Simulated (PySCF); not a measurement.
# Atomic calculation, with input and output: Ti

System: Ti, configuration 1s2 2s2 2p6 3s2 3p6 3d2 4s2, multiplicity 3.
Method: unrestricted PBE, aug-cc-pwCVTZ, non-relativistic, point nucleus (PySCF).

**Input**
```python
from pyscf import gto, scf, dft, mp, cc
import basis_set_exchange as bse
mol = gto.M(atom="Ti 0 0 0", charge=0, spin=2, symmetry="D2h",
            basis=gto.basis.parse(bse.get_basis("aug-cc-pwCVTZ", elements=["Ti"], fmt="nwchem")))
mf = dft.UKS(mol, xc="PBE")
mf.irrep_nelec = {'Ag': (5, 4), 'B1g': (1, 0), 'B1u': (2, 2), 'B2u': (2, 2), 'B3u': (2, 2)}
mf.kernel()
```

The script is an equivalent of what the driver set up; the driver started from orbitals of its own, so the log can be shorter than this script's would be, and it computed the properties (radii, ⟨L²⟩, response) afterwards. It held the occupations shell by shell, which the script's counts by irreducible representation don't always enforce.

**The program's output (extracts)**
```
damping factor = 0
level_shift factor = 0
DIIS = <class 'pyscf.scf.diis.CDIIS'>
diis_start_cycle = 1
diis_space = 10
diis_damp = 0
SCF conv_tol = 1e-09
SCF conv_tol_grad = None
number electrons alpha = 12  beta = 10
XC functionals = PBE
    J. P. Perdew, K. Burke, and M. Ernzerhof.,  Phys. Rev. Lett. 77, 3865 (1996)
    J. P. Perdew, K. Burke, and M. Ernzerhof.,  Phys. Rev. Lett. 78, 1396 (1997)
    J. P. Perdew, K. Burke, and M. Ernzerhof.,  Phys. Rev. Lett. 77, 3865 (1996)
    J. P. Perdew, K. Burke, and M. Ernzerhof.,  Phys. Rev. Lett. 78, 1396 (1997)
cycle= 1 E= -849.125338246512  delta_E= -0.0162  |g|= 0.0132  |ddm|=  1.2
cycle= 2 E= -849.125378702452  delta_E= -4.05e-05  |g|= 0.00414  |ddm|= 0.237
cycle= 3 E= -849.1253802139  delta_E= -1.51e-06  |g|= 0.00195  |ddm|= 0.0194
cycle= 4 E= -849.125381141796  delta_E= -9.28e-07  |g|= 0.000507  |ddm|= 0.012
cycle= 5 E= -849.125381235324  delta_E= -9.35e-08  |g|= 4.74e-05  |ddm|= 0.00221
cycle= 6 E= -849.125381236264  delta_E= -9.4e-10  |g|= 3.89e-06  |ddm|= 0.000206
converged SCF energy = -849.125381236264  <S^2> = 2.0032373  2S+1 = 3.0021574
```

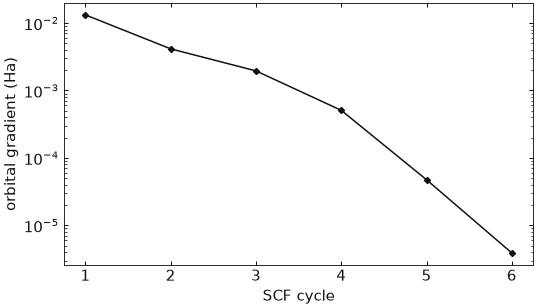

Fig. 1: Convergence: orbital gradient against the SCF cycle. The residual falls at every step. It goes from 0.013 to 3.9×10⁻⁶ in 6 steps.

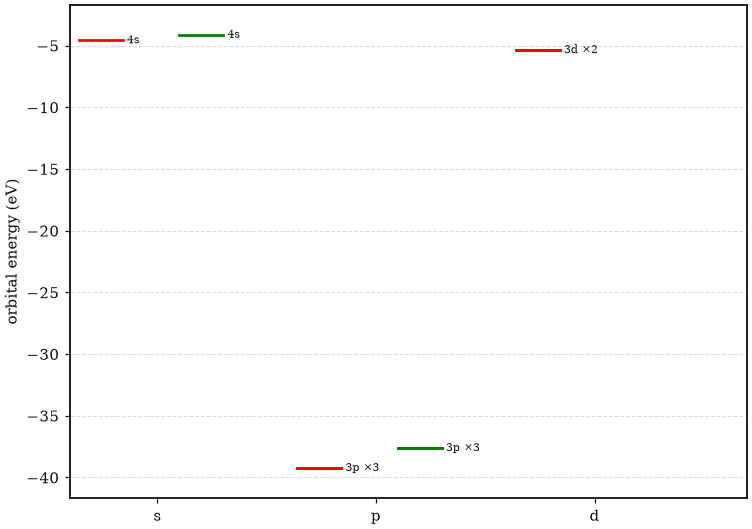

Fig. 2: Orbital energies of the mean field, from the top down to −39.2 eV, by angular momentum, α spin at the left of each column and β at the right; ×n counts the orbitals under one label. Empty levels that the record names by l alone aren't drawn. The highest filled orbital is 4s β at −4.13 eV, the lowest empty one d α at −4.48 eV.

**Results in brief**

| quantity | value |
| --- | --- |
| outcome | converged |
| total energy | −849.125381 hartree |
| kinetic energy | 848.004405 hartree |
| ⟨S²⟩ | 2.003 |
| ⟨L²⟩ | 12.01 |
| SCF iterations | 6 |
| hardware | 1 CPU thread, shared host |
| CPU time | 3.2 s (integrals apart) |
